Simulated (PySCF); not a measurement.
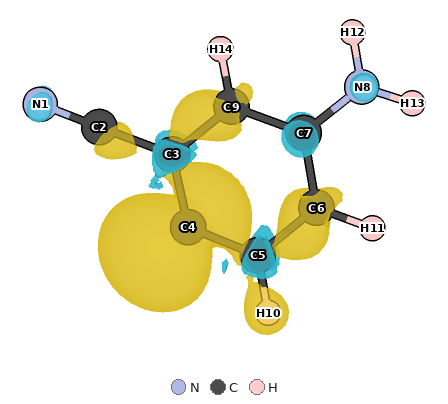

Figure. C7H5N2 (SMILES N#Cc1[c]ccc(N)c1) (doublet). Isosurfaces of the spin density at +0.015 (yellow) and −0.015 e/Å³ (cyan), seen at a tilt.

Geometry: GFN2-xTB.

These are results of PySCF 2.14.0, density-fitted response routines, UKS B3LYP, pcH-1 on C H N, non-relativistic, mean-field spin-orbit, GIAO, not measurements.

```tsv
atom	x (Å)	y (Å)	z (Å)
N	3.9377	-0.7025	0.3845
C	2.8609	-0.3340	0.2479
C	1.5295	0.1080	0.0808
C	1.2153	1.4120	-0.2133
C	-0.0557	1.8695	-0.3843
C	-1.1002	0.9623	-0.2448
C	-0.8420	-0.3790	0.0581
N	-1.8848	-1.2557	0.2672
C	0.4748	-0.8050	0.2169
H	-0.2613	2.9022	-0.6204
H	-2.1212	1.2948	-0.3662
H	-1.6695	-2.2379	0.2176
H	-2.7786	-0.9980	-0.1176
H	0.6944	-1.8370	0.4514
```

Where is the unpaired spin?

The unpaired spin (1 electron) lies mostly on C4 (about 0.8), in electrons by Hirshfeld's partition.

Cost: the PySCF run behind this (14 atoms in its input) took 64 s (wall time) on one thread of Intel Xeon Platinum 8581C, with a peak memory of 1 GiB. The host was shared with other jobs, which can slow a run.
